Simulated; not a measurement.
# CH₃Cl₃Sn (charge +1): geometry relaxation

System: CH₃Cl₃Sn, charge +1, multiplicity 2.
Method: HF/STO-3G, UHF.

The geometry was optimised with HF/STO-3G. Figures and captions count atoms from 1; the log counts them from 0 in places.

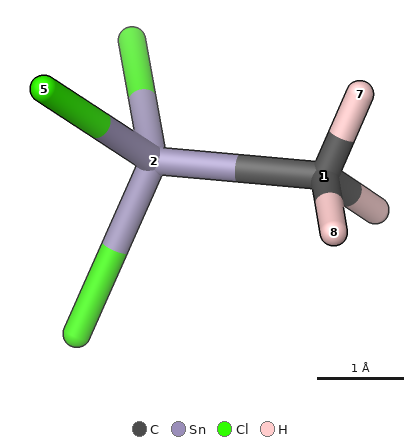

**Figure 1.** The input geometry (stick view, seen at a tilt; atoms are numbered from 1 in the order of the input). Sticks mark near contacts. Bond lengths as drawn: Cl–Sn 2.30 Å, C–H 1.08 Å and C–Sn 2.09 Å.

### Input
```yaml
crystal:
  periodic: [false, false, false]
  atoms:
    - {symbol: C, position_ang: [-0.855115, -0.260728, 0.826313]}
    - {symbol: Sn, position_ang: [0.614091, 0.187239, -0.593412]}
    - {symbol: Cl, position_ang: [2.476043, -1.143242, -0.337687]}
    - {symbol: Cl, position_ang: [-0.156624, -0.124728, -2.740763]}
    - {symbol: Cl, position_ang: [1.312705, 2.375415, -0.431338]}
    - {symbol: H, position_ang: [-1.182361, -1.288392, 0.740710]}
    - {symbol: H, position_ang: [-0.484410, -0.117221, 1.832541]}
    - {symbol: H, position_ang: [-1.724340, 0.371656, 0.703626]}
basis:
  gaussian:
    orbitals: STO-3G
total_charge: 1
magnetization:
  spin_polarized: true
  initial_magnetization: 1
hamiltonian:
  xc: hf
relax: {}
```

Run on 1 thread of Arm Neoverse V1, 24 GiB of memory available, shared host.

Launch command:
```bash
dft run job.yaml --threads 1 --pin off --max-ram 3480MiB --events-out events.jsonl --progress --plain --runs-dir runs
```

### Output
```
The last accepted step is kept in runs//last_step.txt (removed where the run ends without a failure and the disk answers)
Functional definition: HF
  name "HF"
  exchange = exact_x
  correlation = 0
847 factors; integrals over basis functions are off by at most 1.1e-5 eV
mean field evaluation 1: about -200436.7852 eV, gradient 1.9e1 eV
mean field evaluation 2: about -200436.8347 eV, gradient 1.9e1 eV
mean field evaluation 4: about -200441.1490 eV, gradient 1.5e0 eV
mean field evaluation 8: about -200441.2052 eV, gradient 2.7e-3 eV
mean field evaluation 16: about -200436.4294 eV, gradient 1.7e1 eV
mean field evaluation 32: about -200441.2280 eV, gradient 1.1e0 eV
mean field evaluation 64: about -200441.3737 eV, gradient 4.8e-2 eV
mean field evaluation 96: about -200440.9542 eV, gradient 8.1e-1 eV
mean field evaluation 128: about -200440.1250 eV, gradient 3.6e0 eV
mean field evaluation 160: about -200440.5362 eV, gradient 1.9e0 eV
mean field evaluation 192: about -200440.8875 eV, gradient 4.0e-1 eV
mean field evaluation 224: about -200440.3523 eV, gradient 3.0e0 eV
mean field evaluation 256: about -200441.2936 eV, gradient 3.4e-1 eV
mean field evaluation 288: about -200440.7173 eV, gradient 1.1e0 eV
mean field evaluation 320: about -200440.5131 eV, gradient 2.2e0 eV
mean field -200441.37383510 eV, -7366.0846243969 hartree, gradient 8.9e-6 eV, S^2 0.753703; 7 other end points of the search recorded, 0 dependent functions left out
the calculation of the forces begins
reference -200441.37383510 eV, -7366.0846243969 hartree; 55, 54 occupied and 7, 8 virtual orbitals, 847 factors
relax step   1: F+E_penalty+E_count = -200441.37383510 eV  Δ(F+E_penalty+E_count) = +0.000e0 eV  max|allowed force component| = 3.941e0 eV/Å  Δτ_max = 0.0000 Å  (597 SCF iters, accepted)
these checks for a lower state are left out or cut short: starts, cluster_reference, orbital_swaps, neighbouring_geometries, increment
847 factors; integrals over basis functions are off by at most 1.2e-5 eV
mean field evaluation 352: about -200442.0673 eV, gradient 4.2e-3 eV
mean field -200442.13555528 eV, -7366.1126170974 hartree, gradient 2.7e-8 eV, S^2 0.751202; 1 other end points of the search recorded, 0 dependent functions left out
the calculation of the forces begins
reference -200442.13555528 eV, -7366.1126170974 hartree; 55, 54 occupied and 7, 8 virtual orbitals, 847 factors
relax step   2: F+E_penalty+E_count = -200442.13555528 eV  Δ(F+E_penalty+E_count) = -7.617e-1 eV  max|allowed force component| = 1.066e0 eV/Å  Δτ_max = 0.1927 Å  (140 SCF iters, accepted)
these checks for a lower state are left out or cut short: starts, cluster_reference, orbital_swaps, neighbouring_geometries, increment
847 factors; integrals over basis functions are off by at most 1.1e-5 eV
mean field evaluation 384: about -200442.2962 eV, gradient 2.8e-6 eV
mean field -200442.29622161 eV, -7366.1185214759 hartree, gradient 8.4e-10 eV, S^2 0.751128; 0 other end points of the search recorded, 0 dependent functions left out
the calculation of the forces begins
reference -200442.29622161 eV, -7366.1185214759 hartree; 55, 54 occupied and 7, 8 virtual orbitals, 847 factors
relax step   3: F+E_penalty+E_count = -200442.29622161 eV  Δ(F+E_penalty+E_count) = -1.607e-1 eV  max|allowed force component| = 6.878e-1 eV/Å  Δτ_max = 0.1953 Å  (98 SCF iters, accepted)
these checks for a lower state are left out or cut short: starts, cluster_reference, orbital_swaps, neighbouring_geometries, increment
847 factors; integrals over basis functions are off by at most 1.1e-5 eV
mean field -200442.32251871 eV, -7366.1194878767 hartree, gradient 5.0e-10 eV, S^2 0.751065; 0 other end points of the search recorded, 0 dependent functions left out
the calculation of the forces begins
reference -200442.32251871 eV, -7366.1194878767 hartree; 55, 54 occupied and 7, 8 virtual orbitals, 847 factors
relax step   4: F+E_penalty+E_count = -200442.32251871 eV  Δ(F+E_penalty+E_count) = -2.630e-2 eV  max|allowed force component| = 3.826e-1 eV/Å  Δτ_max = 0.0747 Å  (102 SCF iters, accepted)
these checks for a lower state are left out or cut short: starts, cluster_reference, orbital_swaps, neighbouring_geometries, increment
847 factors; integrals over basis functions are off by at most 1.1e-5 eV
mean field evaluation 416: about -200442.3276 eV, gradient 1.7e-8 eV
mean field -200442.32757606 eV, -7366.1196737308 hartree, gradient 1.7e-9 eV, S^2 0.751062; 0 other end points of the search recorded, 0 dependent functions left out
the calculation of the forces begins
reference -200442.32757606 eV, -7366.1196737308 hartree; 55, 54 occupied and 7, 8 virtual orbitals, 847 factors
relax step   5: F+E_penalty+E_count = -200442.32757606 eV  Δ(F+E_penalty+E_count) = -5.057e-3 eV  max|allowed force component| = 2.922e-2 eV/Å  Δτ_max = 0.0494 Å  (93 SCF iters, accepted)
these checks for a lower state are left out or cut short: starts, cluster_reference, orbital_swaps, neighbouring_geometries, increment
847 factors; integrals over basis functions are off by at most 1.1e-5 eV
mean field -200442.32772213 eV, -7366.1196790988 hartree, gradient 2.3e-9 eV, S^2 0.751061; 0 other end points of the search recorded, 0 dependent functions left out
the calculation of the forces begins
reference -200442.32772213 eV, -7366.1196790988 hartree; 55, 54 occupied and 7, 8 virtual orbitals, 847 factors
relax step   6: F+E_penalty+E_count = -200442.32772213 eV  Δ(F+E_penalty+E_count) = -1.461e-4 eV  max|allowed force component| = 5.848e-3 eV/Å  Δτ_max = 0.0135 Å  (92 SCF iters, accepted)
847 factors; integrals over basis functions are off by at most 1.1e-5 eV
mean field evaluation 448: about -200438.8715 eV, gradient 1.7e1 eV
mean field evaluation 480: about -200442.3228 eV, gradient 2.2e-2 eV
mean field evaluation 512: about -200442.1423 eV, gradient 7.5e-1 eV
mean field evaluation 544: about -200442.3300 eV, gradient 4.6e-2 eV
mean field evaluation 576: about -200442.2604 eV, gradient 2.5e-2 eV
```

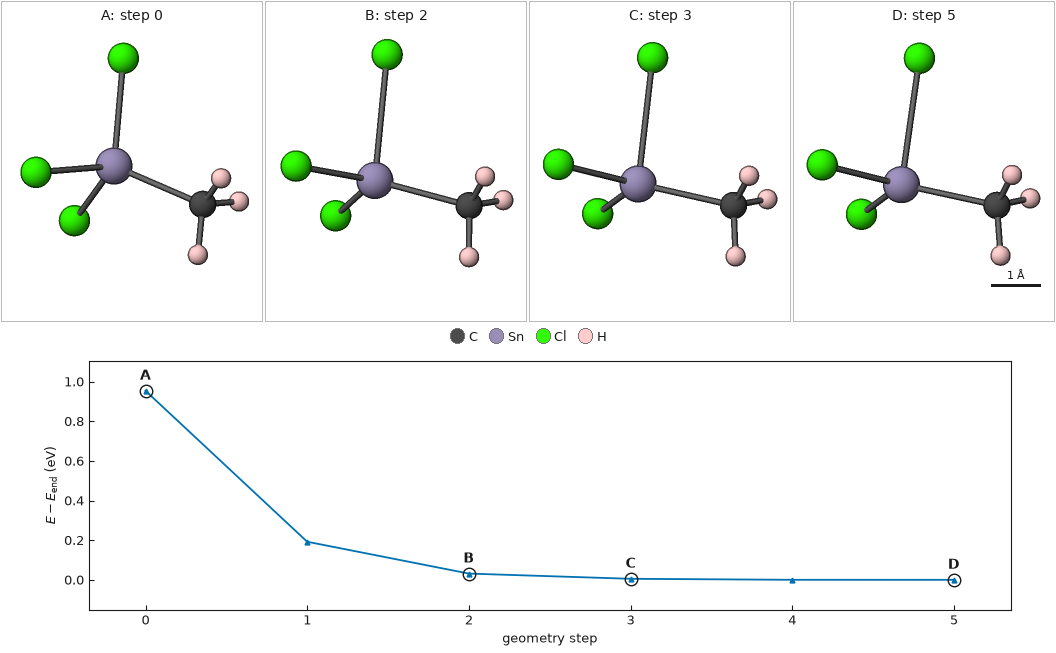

**Figure 2.** Frames of the relaxation (ball-and-stick view, seen at a tilt) above the curves, on which the letters mark them (the first geometry is step 0 here and step 1 in the log).

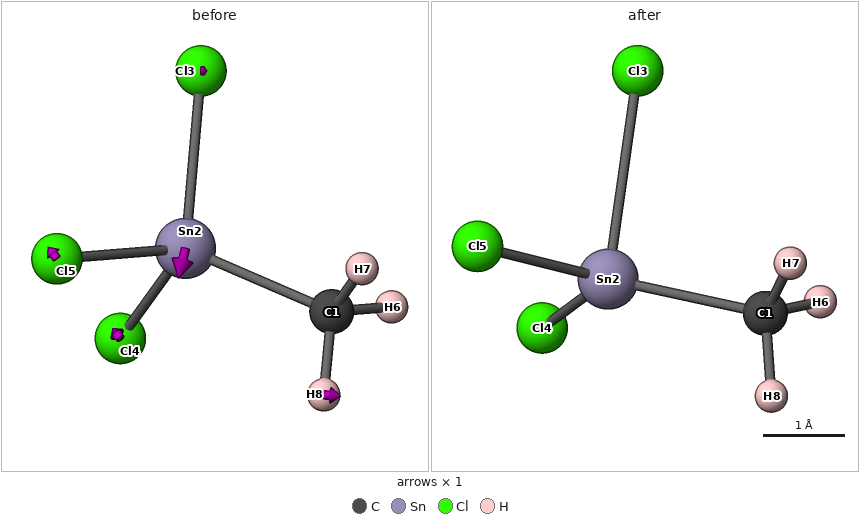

**Figure 3.** Before (left) and after (right) the relaxation, at one scale (ball-and-stick view, seen at a tilt). The pink arrows give the displacements, at true length. The largest move after the best rigid fit is that of Sn2, 0.40 Å. By element the largest moves are Sn 0.40 Å, H 0.23 Å, Cl 0.20 Å, C 0.05 Å. Among the contacts that change: Sn2–Cl3 2.303 → 2.710 Å, Sn2–Cl4 2.303 → 2.271 Å. Among the angles that change: C1–Sn2–Cl3 111.6° → 97.7°, Cl3–Sn2–Cl4 107.2° → 95.2°, C1–Sn2–Cl4 111.6° → 121.9°. After 5 geometry steps the energy has fallen by 0.954 eV. The largest force component goes from 3.9 to 0.0058 eV/Å. (Atoms are counted from 1 in the order of the input.)

```
mean field -200442.32772213 eV, -7366.1196790988 hartree, gradient 9.3e-6 eV, S^2 0.751061; 5 other end points of the search recorded, 0 dependent functions left out
the calculation of the forces begins
reference -200442.32772213 eV, -7366.1196790988 hartree; 55, 54 occupied and 7, 8 virtual orbitals, 847 factors
Total energy: -200442.32772213 eV, -7366.1196790988 hartree
Atom 0 at    -0.893050    -0.271223     0.861281 Å, force    -0.000992     0.005847    -0.005095 eV/Å
Atom 1 at     0.316593     0.445528    -0.684391 Å, force     0.003457    -0.001311    -0.001961 eV/Å
Atom 2 at     2.441767    -1.183644    -0.269081 Å, force    -0.000990     0.001058     0.000149 eV/Å
Atom 3 at    -0.001027    -0.175766    -2.845741 Å, force    -0.000113     0.001355     0.001943 eV/Å
Atom 4 at     1.501171     2.373537    -0.488945 Å, force    -0.000928    -0.001454    -0.000662 eV/Å
Atom 5 at    -1.119899    -1.321969     0.724493 Å, force     0.002877    -0.001787     0.004196 eV/Å
Atom 6 at    -0.414641    -0.139110     1.824567 Å, force     0.000648    -0.005458     0.001160 eV/Å
Atom 7 at    -1.830925     0.272647     0.877808 Å, force    -0.003960     0.001751     0.000272 eV/Å
Dipole moment:    -0.199815    -0.555098     0.728220 e Å
```

### Trajectory as extended XYZ (Å, eV, eV/Å), 6 frames, from step=1 to step=6
```
8
Properties=species:S:1:pos:R:3:forces:R:3 step=1 energy=-200441.37384
C    -0.8551   -0.2607    0.8263    0.2354  -0.8168   0.7323
Sn    0.6141    0.1872   -0.5934   -3.9414   3.4086  -1.1823
Cl    2.4760   -1.1432   -0.3377    2.9433  -2.1270   0.4299
Cl   -0.1566   -0.1247   -2.7408    0.4229  -0.2344   0.2451
Cl    1.3127    2.3754   -0.4313    0.2944  -0.4531   0.0430
H    -1.1824   -1.2884    0.7407   -0.0651  -0.0974  -0.0339
H    -0.4844   -0.1172    1.8325    0.0221   0.0533   0.1079
H    -1.7243    0.3717    0.7036    0.0885   0.2667  -0.3421
8
Properties=species:S:1:pos:R:3:forces:R:3 step=2 energy=-200442.13555
C    -0.8571   -0.2964    0.8662    0.0970   0.4147  -0.5110
Sn    0.4761    0.3128   -0.6416   -1.0655   0.5420   0.0912
Cl    2.5319   -1.1841   -0.3290    0.6118  -0.4034   0.0475
Cl   -0.1316   -0.1561   -2.7851    0.2285  -0.0909   0.0069
Cl    1.3686    2.3964   -0.4273    0.2020  -0.1363  -0.0348
H    -1.1999   -1.3174    0.7619    0.0340  -0.0371  -0.0294
H    -0.4916   -0.1284    1.8706    0.0607   0.0043   0.0070
H    -1.6964    0.3731    0.6843   -0.1685  -0.2932   0.4227
8
Properties=species:S:1:pos:R:3:forces:R:3 step=3 energy=-200442.29622
C    -0.8996   -0.2703    0.8650   -0.4565   0.3185  -0.0486
Sn    0.3806    0.3844   -0.6583   -0.2684   0.2658  -0.1164
Cl    2.5448   -1.1830   -0.3384   -0.0136  -0.0045   0.0138
Cl   -0.0481   -0.1901   -2.8213    0.1304   0.0090   0.1296
Cl    1.4620    2.3791   -0.4480    0.0209  -0.1781  -0.0430
H    -1.1603   -1.3168    0.7367   -0.0019   0.1100   0.0735
H    -0.4515   -0.1279    1.8440   -0.0988  -0.0485  -0.0777
H    -1.8280    0.3247    0.8203    0.6878  -0.4721   0.0687
8
Properties=species:S:1:pos:R:3:forces:R:3 step=4 energy=-200442.32252
C    -0.8997   -0.2759    0.8709   -0.3826   0.2526  -0.0258
Sn    0.3242    0.4311   -0.6730    0.0203   0.0179  -0.0340
Cl    2.4775   -1.1634   -0.3166    0.0141  -0.0330   0.0283
Cl    0.0087   -0.1828   -2.8400   -0.0118   0.0133   0.0532
Cl    1.5067    2.3648   -0.4863   -0.0404  -0.0382   0.0067
H    -1.1438   -1.3249    0.7399    0.0388   0.0558  -0.0092
H    -0.4372   -0.1395    1.8429    0.0000  -0.0072  -0.0691
H    -1.8364    0.2905    0.8622    0.3615  -0.2612   0.0498
8
Properties=species:S:1:pos:R:3:forces:R:3 step=5 energy=-200442.32758
C    -0.8960   -0.2708    0.8629   -0.0144   0.0253  -0.0188
Sn    0.3183    0.4427   -0.6823   -0.0160   0.0031   0.0057
Cl    2.4501   -1.1804   -0.2792   -0.0044  -0.0025   0.0067
Cl    0.0019   -0.1778   -2.8439   -0.0032  -0.0010  -0.0031
Cl    1.5023    2.3710   -0.4880    0.0013   0.0043   0.0017
H    -1.1240   -1.3212    0.7254    0.0075  -0.0045   0.0161
H    -0.4184   -0.1375    1.8265    0.0000  -0.0179   0.0036
H    -1.8342    0.2740    0.8785    0.0292  -0.0068  -0.0118
8
Properties=species:S:1:pos:R:3:forces:R:3 step=6 energy=-200442.32772
C    -0.8931   -0.2712    0.8613   -0.0010   0.0058  -0.0051
Sn    0.3166    0.4455   -0.6844    0.0035  -0.0013  -0.0020
Cl    2.4418   -1.1836   -0.2691   -0.0010   0.0011   0.0001
Cl   -0.0010   -0.1758   -2.8457   -0.0001   0.0014   0.0019
Cl    1.5012    2.3735   -0.4889   -0.0009  -0.0015  -0.0007
H    -1.1199   -1.3220    0.7245    0.0029  -0.0018   0.0042
H    -0.4146   -0.1391    1.8246    0.0006  -0.0055   0.0012
H    -1.8309    0.2726    0.8778   -0.0040   0.0018   0.0003
```

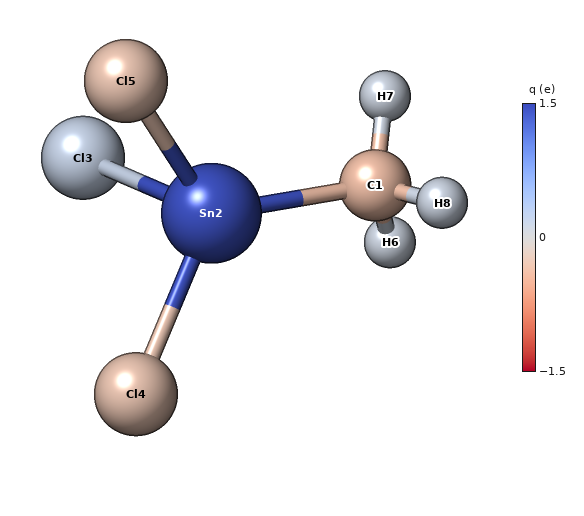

**Figure 4.** Mulliken charges, as the colour of each atom (ball-and-stick view, seen at a tilt; atoms are numbered from 1 in the order of the input). By element: C −0.38, Sn +1.43, Cl −0.29 to +0.18 and H +0.11 to +0.12 e.

### Summary

```tsv
quantity	value
outcome	converged
total energy	−7366.119679 hartree
basis functions	62
largest force	0.008 eV/Å
⟨S²⟩	0.751
SCF solution under orbital rotations	stable
wall time	81 s
peak memory	0.29 GiB
```
